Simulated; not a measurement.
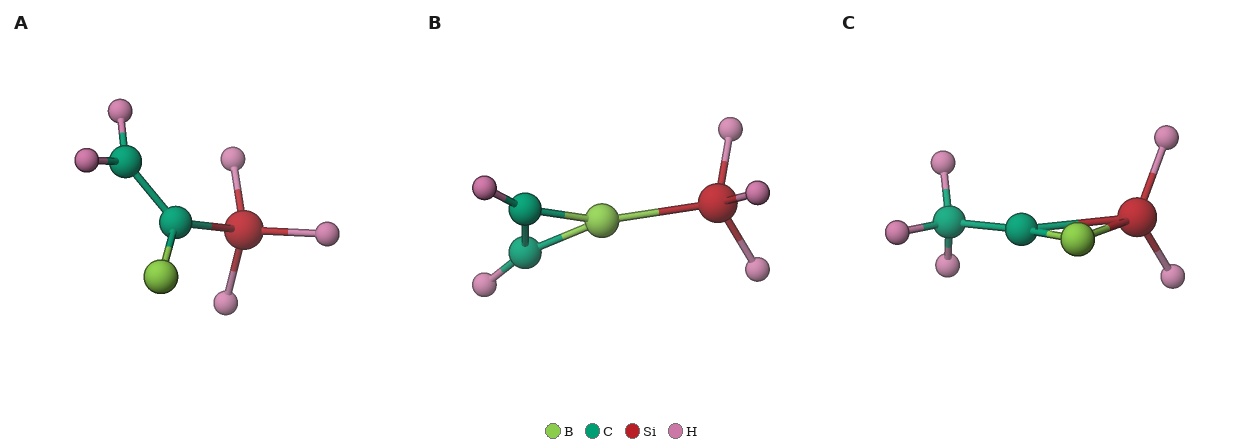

3 stationary structures of one formula. Geometries: PBE0-D4/def2-TZVP. Electronic energies: RHF-CCSD(T) (frozen core)/def2-TZVPP, without zero-point energy. No frequency run is at hand to confirm each as a minimum. Each is one conformer, not always the lowest.

### Which is lowest in energy, and by how much?

B is lowest; C lies 1.342 eV above it, A lies 1.950 eV above it.

Time and hardware: 3 timed runs behind this (CCSD(T)/def2-TZVPP) took 43 to 80 s of wall time each, on 2 threads of Arm Neoverse V1 or Intel Xeon Platinum 8259CL. Shared hosts; development build.
